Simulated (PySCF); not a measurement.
# SiP2H6: NMR shielding calculation

- system: SiP2H6, SMILES P[SiH2]P
- method: GIAO PBE0/pcSseg-1 NMR shielding, non-relativistic, gas phase (PySCF 2.14.0)

The geometry comes from this level: GFN2-xTB. Figures and captions count atoms from 1; the log counts them from 0 in places.

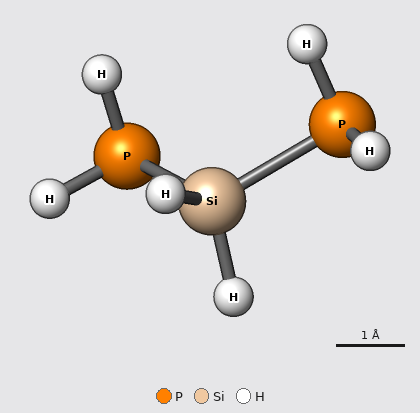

*The structure as given in the input (ball-and-stick view, seen at a tilt).*

Bond lengths as drawn: H–P 1.38 Å, H–Si 1.47 Å and P–Si 2.24 Å.

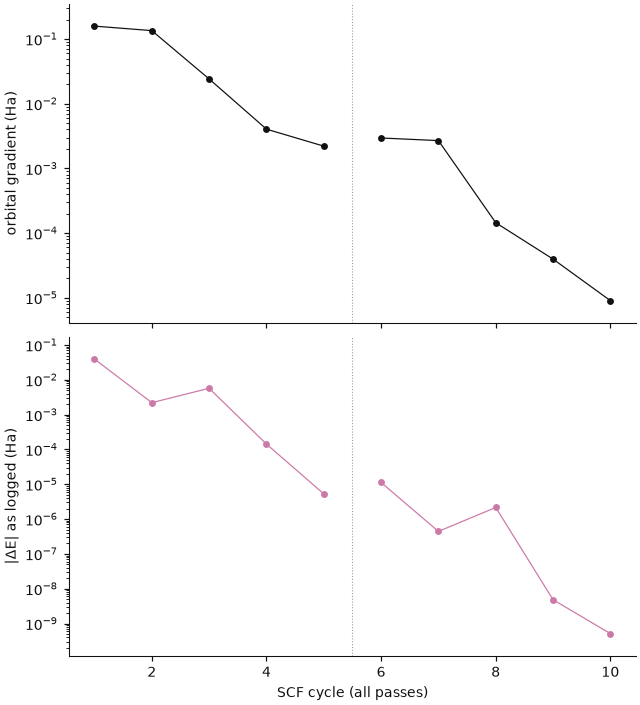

*Convergence of the self-consistent field: orbital gradient and size of the energy change against the SCF cycle. The dotted line marks the change from a coarse to the final integration grid.*

The first 5 cycles use a coarse grid, the final grid takes over at cycle 6, and the field converges after 10 cycles in all.

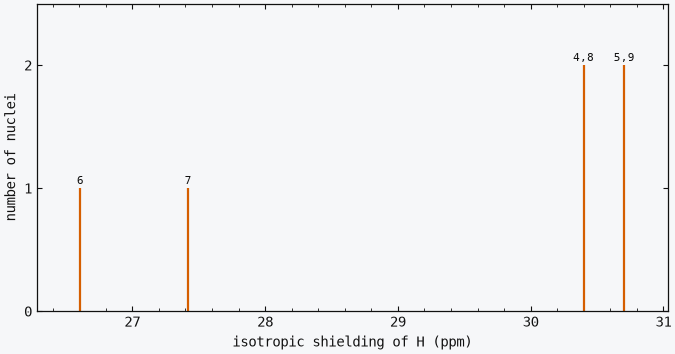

*Isotropic shieldings of the hydrogen nuclei in this fixed geometry, labelled by atom number; shielding grows to the right, so chemical shift grows to the left.*

The least shielded is H6 (26.6 ppm), the most shielded H9 (30.7 ppm).

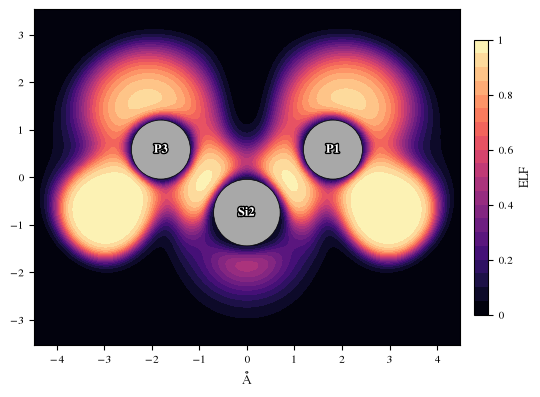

*ELF on the plane of atoms P1, Si2 and P3. Grey discs, where drawn, cover atomic cores.*

Atoms in the plane: P and Si.

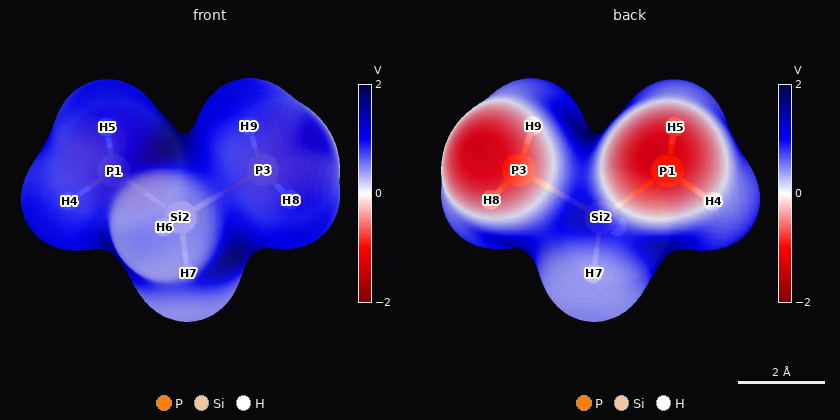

*The molecular electrostatic potential painted on the density surface at 0.004 e/bohr³, seen at a tilt and from behind; red is negative and blue positive.*

A positive charge is drawn to the negative regions and a negative charge to the positive ones.

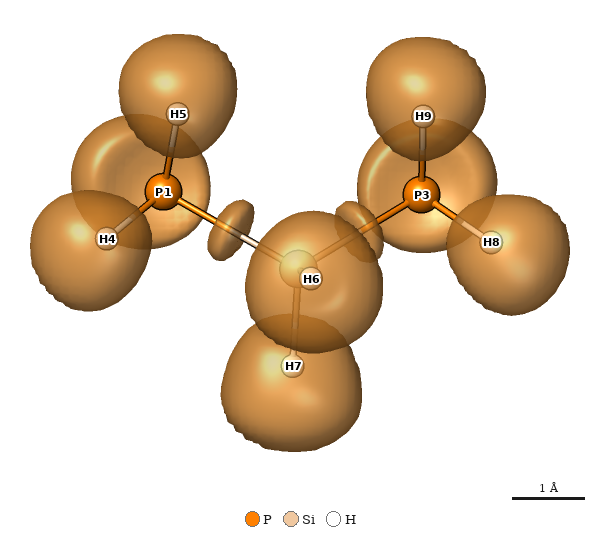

*Isosurface of the electron localisation function at 0.9 (orange), seen face on. Only the valence region is drawn (cores and ρ < 0.01 e/Å³ removed).*

Along the contacts the grid gives the following. P–H (1.38 Å): the ELF climbs to about 1 towards the hydrogen, as it does in any bond to H.

The input and output of the run follow.

Input
```
{"job": {"kind": "nmr", "xc": "PBE0", "basis": "pcSseg-1"}, "charge": 0, "multiplicity": 1}
P     -1.811277     0.373204    -0.714445
Si     0.008288    -0.630089     0.132553
P      1.808249     0.407681    -0.714432
H     -2.692224    -0.262187     0.139700
H     -1.737790     1.493306     0.095747
H      0.008812    -0.697879     1.603575
H      0.021656    -2.005639    -0.375540
H      2.700129    -0.203139     0.146218
H      1.707718     1.530736     0.088682
```

The first line tells a small driver script what to run in PySCF; the rest is the geometry in Å.

Command:
```bash
OMP_NUM_THREADS=1 python <driver script> task.json out
```

Log
```
coarse grid: 8592 points
cycle   1  E = -975.3480946132  dE = -3.960e-02  |g| = 1.586e-01  |ddm| = 2.588e+00
cycle   2  E = -975.3503080200  dE = -2.213e-03  |g| = 1.351e-01  |ddm| = 4.675e-01
cycle   3  E = -975.3560510418  dE = -5.743e-03  |g| = 2.418e-02  |ddm| = 2.422e-01
cycle   4  E = -975.3561939676  dE = -1.429e-04  |g| = 4.050e-03  |ddm| = 3.688e-02
cycle   5  E = -975.3561992820  dE = -5.314e-06  |g| = 2.212e-03  |ddm| = 1.062e-02
final grid: 68016 points
cycle   6  E = -975.3731979250  dE = -1.128e-05  |g| = 2.956e-03  |ddm| = 1.950e-02
cycle   7  E = -975.3731983679  dE = -4.429e-07  |g| = 2.694e-03  |ddm| = 8.584e-03
cycle   8  E = -975.3732005264  dE = -2.158e-06  |g| = 1.449e-04  |ddm| = 4.154e-03
cycle   9  E = -975.3732005312  dE = -4.828e-09  |g| = 3.967e-05  |ddm| = 2.326e-04
cycle  10  E = -975.3732005317  dE = -5.136e-10  |g| = 9.041e-06  |ddm| = 6.781e-05
converged SCF energy = -975.3732005317

GIAO shielding tensors (ppm)
atom      isotropic    diamagn.    paramagn.     s11        s22        s33       span
  0 P      618.920     967.107    -348.187    557.815    607.433    691.511    133.696
  1 Si     406.490     880.554    -474.064    373.994    406.738    438.736     64.742
  2 P      618.963     967.105    -348.142    557.832    607.487    691.570    133.738
  3 H       30.397      29.903       0.494     24.912     26.869     39.411     14.499
  4 H       30.703      30.542       0.161     25.226     28.254     38.628     13.402
  5 H       26.609      29.755      -3.146     22.029     25.243     32.555     10.527
  6 H       27.421      29.344      -1.923     23.912     25.468     32.882      8.970
  7 H       30.399      29.904       0.495     24.912     26.871     39.414     14.501
  8 H       30.706      30.545       0.162     25.227     28.268     38.624     13.397
```

Results in brief

- outcome: converged
- total energy: −975.373201 hartree
- HOMO: −7.60 eV
- LUMO: 0.27 eV
- dipole moment: 1.95 D
- isotropic shielding, P: 618.9 ppm
- isotropic shielding, Si: 406.5 ppm
- isotropic shielding, H: 26.6 to 30.7 ppm
- hardware: 1 CPU thread, shared host
- wall time: 9.2 s
- peak memory: 0.43 GiB

Hardware: one thread of Arm Neoverse V1. The machine was shared with other jobs.
